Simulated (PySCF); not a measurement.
## Atomic calculation for Cl²⁺

Cl²⁺, configuration 1s2 2s2 2p6 3s1 3p4, multiplicity 4. Computed at this level: unrestricted HF, aug-cc-pV(T+d)Z, non-relativistic, point nucleus (PySCF).

### Key numbers

- outcome: converged
- total energy: −457.751451 hartree
- kinetic energy: 457.741178 hartree
- −E/T (1 by the virial theorem at the basis-set limit): 1.0000
- ⟨S²⟩: 3.755
- ⟨L²⟩: 2.01
- SCF iterations: 6
- hardware: 1 CPU thread, shared host
- CPU time: 0.94 s (integrals apart)

### Notes

The driver held the occupations shell by shell, and empty s levels lie below the filled 3p. This is not the ground configuration of the species.

### Input file
```python
from pyscf import gto, scf, dft, mp, cc
import basis_set_exchange as bse
mol = gto.M(atom="Cl 0 0 0", charge=2, spin=3, symmetry="D2h",
            basis=gto.basis.parse(bse.get_basis("aug-cc-pV(T+d)Z", elements=["Cl"], fmt="nwchem")))
mf = scf.UHF(mol)
mf.irrep_nelec = {'Ag': (3, 2), 'B1u': (2, 1), 'B2u': (2, 2), 'B3u': (2, 1)}
mf.kernel()
```

The script is an equivalent of what the driver set up; the driver started from orbitals of its own, so the log can be shorter than this script's would be, and it computed the properties (radii, ⟨L²⟩, response) afterwards. It held the occupations shell by shell, which the script's counts by irreducible representation don't always enforce.

### The program's output (extracts)
```
damping factor = 0
level_shift factor = 0
DIIS = <class 'pyscf.scf.diis.CDIIS'>
diis_start_cycle = 1
diis_space = 10
diis_damp = 0
SCF conv_tol = 1e-09
SCF conv_tol_grad = None
number electrons alpha = 9  beta = 6
cycle= 1 E= -457.751202512698  delta_E= -0.00354  |g|= 0.0199  |ddm|= 0.0516
cycle= 2 E= -457.751427482067  delta_E= -0.000225  |g|= 0.00592  |ddm|= 0.0145
cycle= 3 E= -457.751450433281  delta_E= -2.3e-05  |g|= 0.000378  |ddm|= 0.00707
cycle= 4 E= -457.751450547145  delta_E= -1.14e-07  |g|= 7.35e-05  |ddm|= 0.00077
cycle= 5 E= -457.751450552141  delta_E= -5e-09  |g|= 9.51e-06  |ddm|= 0.000193
cycle= 6 E= -457.751450552221  delta_E= -7.96e-11  |g|= 1.17e-06  |ddm|= 2.42e-05
converged SCF energy = -457.751450552221  <S^2> = 3.7547812  2S+1 = 4.0023899
```

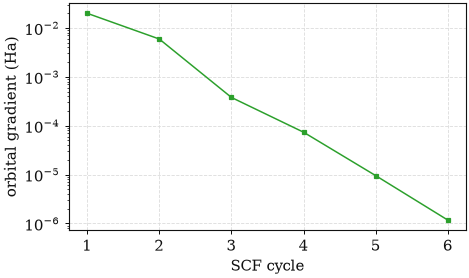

Fig. 1: Convergence: orbital gradient against the SCF cycle. The residual falls at every step. It goes from 0.020 to 1.2×10⁻⁶ in 6 steps.

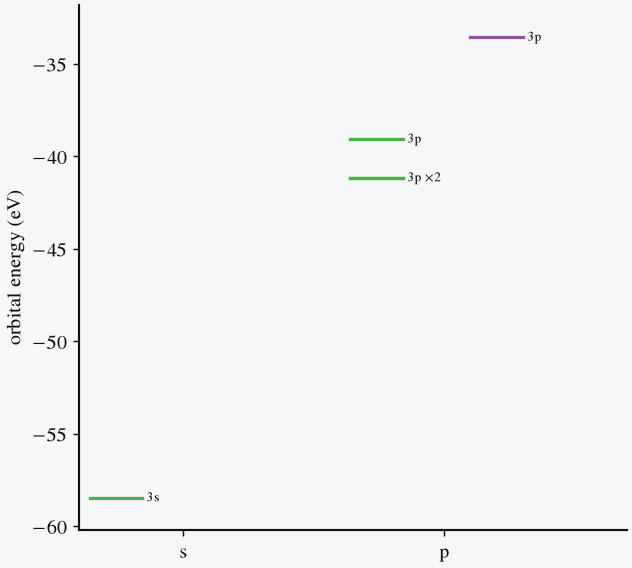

Fig. 2: Orbital energies of the mean field, from the top down to −58.5 eV, by angular momentum, α spin at the left of each column and β at the right; ×n counts the orbitals under one label. Empty levels that the record names by l alone aren't drawn. The highest filled orbital is 3p β at −33.6 eV, the lowest empty one s β at −34.4 eV.

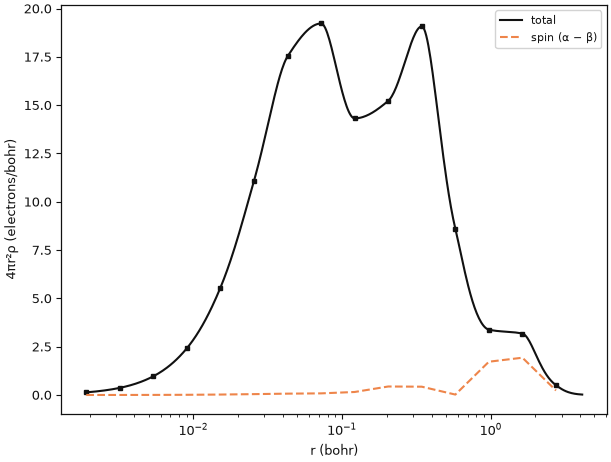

Fig. 3: Spherically averaged radial density 4πr²ρ of the mean field and its spin part; markers are the stored points, which are sparse, and the line is a monotone interpolation between them. The largest stored value is 19.2 electrons/bohr at r = 0.072 bohr. Root-mean-square radii of the shells: 1s 0.106, 2p 0.451, 2s 0.481, 3s 1.54, 3p 1.73 bohr.
